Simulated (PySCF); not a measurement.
## A study: C$_{3}$H$_{5}$I, SMILES `C#C.CI`

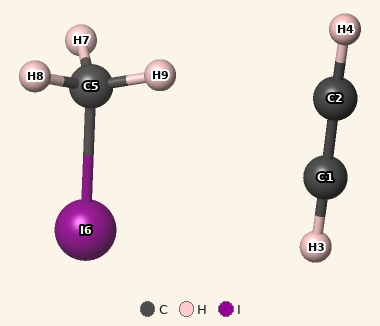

The molecule, with its atoms numbered as below. The pair's geometry is semi-empirical, so its contact may be too short or too long.

Cartesian coordinates (Å):

```
C1       2.8801   -0.8676    0.0032
C2       3.5739    0.1047   -0.0031
H3       2.2568   -1.7130    0.0097
H4       4.1972    0.9501   -0.0085
C5       0.1981    1.6440    0.0020
I6      -0.8958   -0.1946   -0.0004
H7      -0.0747    2.1987   -0.8852
H8      -0.0703    2.1940    0.8963
H9       1.2534    1.3982   -0.0013
```

### 1. Bonding charge

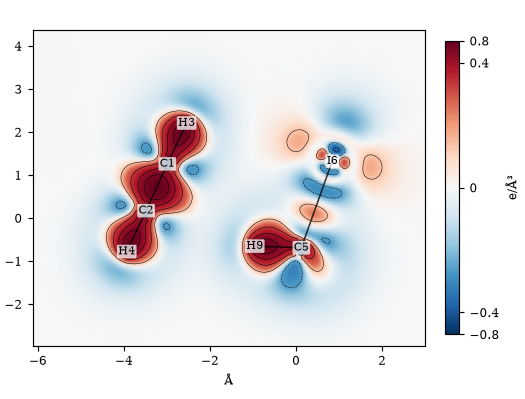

Deformation density (molecule less spherical, spin-averaged free atoms) in the plane of C1, C2, H3, H4, C5, I6 and H9; colour scale in e/Å³, logarithmic beyond ±0.1; red: gain, blue: loss.

Computed with PySCF, BP86/def2-SVPD, geometry: GFN2-xTB. Core potentials replace the inner electrons of I; spin–orbit coupling isn't included.

Describe the bonding that the map shows.

Answer. C1–C2: +0.80 e/Å³ at the bond critical point (bond length 1.19 Å). C1–H3: +0.74 e/Å³ at the bond critical point (bond length 1.05 Å). C2–H4: +0.73 e/Å³ at the bond critical point (bond length 1.05 Å). C5–H9: +0.70 e/Å³ at the bond critical point (bond length 1.08 Å). C5–I6: +0.07 e/Å³ at the bond critical point (bond length 2.14 Å). In all, 2.0 electrons gather in the regions of gain relative to the promolecule. A small or negative value marks a very polar bond, one between electron-rich atoms, whose free-atom densities already overlap strongly, a long bond to a heavier atom, or a closed-shell contact such as a hydrogen bond.

### 2. Bond critical points

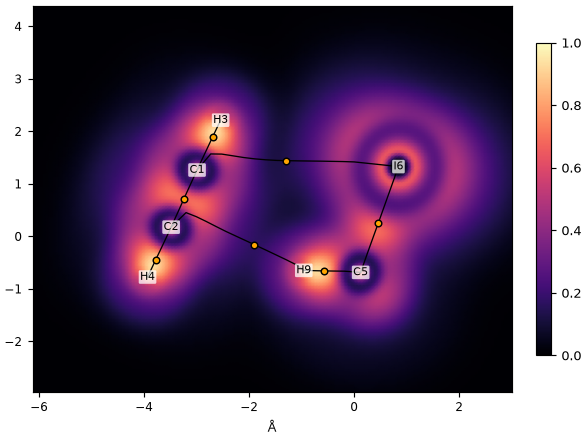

Localised orbital locator (LOL) in the plane of C1, C2, H3, H4, C5, I6 and H9, with bond paths and bond critical points (dots).

Rank the bonds in the plane by LOL at their critical points.

Answer. C1–H3: about 0.92; C2–H4: about 0.91; C5–H9: about 0.90; C1–C2: about 0.68; C5–I6: about 0.63; C2–H9: about 0.17; C1–I6: about 0.14. Values above 0.5 mark slow, localised electrons, as in shared pairs; low values at a critical point mark a polar or closed-shell contact whose critical point lies between the shells.

Where along C1–H3 does the critical point lie?

Answer. 0.69 Å from C1 and 0.36 Å from H3.

### 3. Local ionisation energy

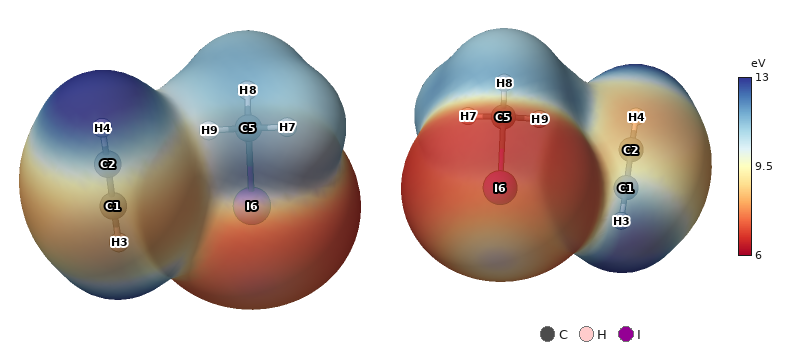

Average local ionisation energy on the surface of electron density 0.001 a.u. (back view left, front view right).

Where are the most loosely bound electrons on this surface?

Answer. The lowest value is 6.7 eV, 2.5 Å from I6, and at like points elsewhere. Further minima include 8.1 eV, off the C1–C2 bond (2.1 to 2.2 Å from its atoms), and at like points elsewhere; 10.8 eV, 1.3 Å from H8. For comparison, the highest occupied orbital lies at −6.2 eV.

### 4. Weak contacts

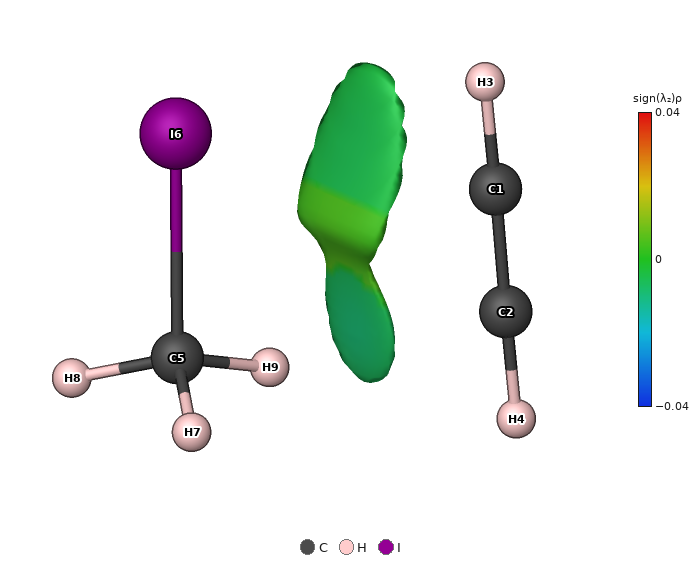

Non-covalent interaction surfaces between the fragments (reduced density gradient s = 0.6, coloured by sign(λ₂)ρ in a.u.; trimmed to the region between the fragments where ρ is under 0.06 a.u.). Fragment A: H2C2 (atoms 1–4); fragment B: H3CI.

Interpret the surfaces between the fragments.

Answer. Bond critical points between the fragments: C2···H9, C–H···C contact, 2.66 Å, ρ = 0.009 a.u.; C1···I6, 3.83 Å, ρ = 0.005 a.u. All are weak and appear green (van der Waals range). Several contacts close a ring, whose ring point adds a part with positive λ₂ between them. The pose is a local one from a semi-empirical search, not shown to be the most stable.

How strongly are they bound?

Answer. The counterpoise-corrected interaction energy of the frozen fragments is +0.3 kcal/mol without dispersion correction and −2.2 kcal/mol with D3(BJ). The pair geometry is semi-empirical, not a minimum at this level.

Cost: of two timed runs behind this (inputs of 9 atoms), the shorter took 56 s of wall time and the longer 1.7 min, on one thread of Intel Xeon Platinum 8175M (Skylake/Cascade Lake). The hosts were shared with other jobs.
